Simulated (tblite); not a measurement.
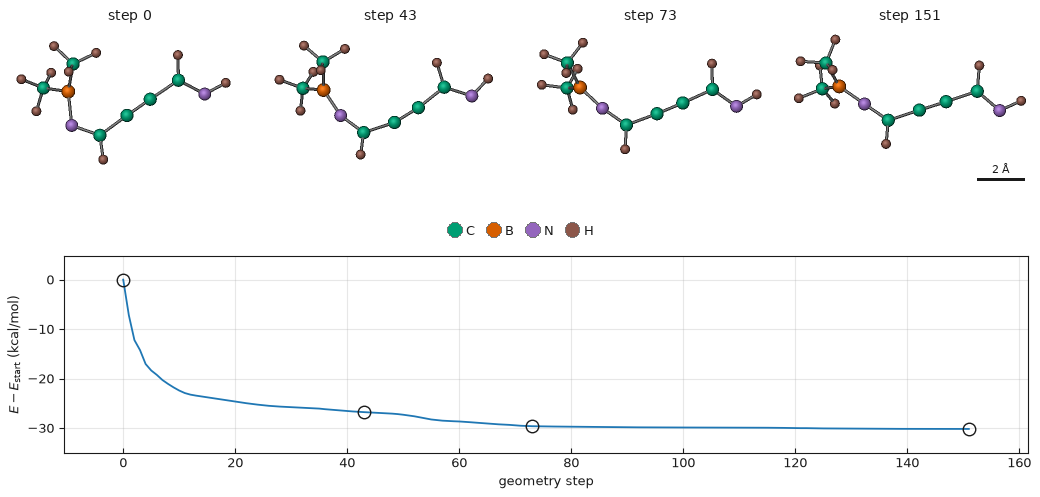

Frames of a relaxation of C₆H₉BN₂, marked on the history of the run. The picture is a ball-and-stick view, seen face on.

Method: tblite 0.8.0, GFN2-xTB geometry optimisation, gas phase. 

Question: What happens along the run?

Answer: The energy falls by 30.2 kcal/mol in 151 geometry steps. The atom that moves furthest after the best rigid fit is an H atom (1.83 Å). By element the largest moves are H 1.83 Å, C 1.19 Å, N 1.07 Å, B 0.49 Å. Among the contacts that change: B–N 1.527 → 1.338 Å, C–H 1.135 → 1.086 Å, C–N 1.294 → 1.251 Å, C–N 1.304 → 1.262 Å. Bond angles that change, for instance: B–N–C 117.3° → 179.5°, C–N–H 124.7° → 115.2°, C–C–H 121.6° → 113.7°. The run took 1.1 s on 1 thread of Arm Neoverse V1, on a shared host. From step 0 to 43: an N atom moves most (0.57 Å), energy −26.8 kcal/mol. From step 43 to 73: an H atom moves most (1.01 Å), energy −2.84 kcal/mol. From step 73 to 151: an H atom moves most (0.79 Å), energy −0.56 kcal/mol.
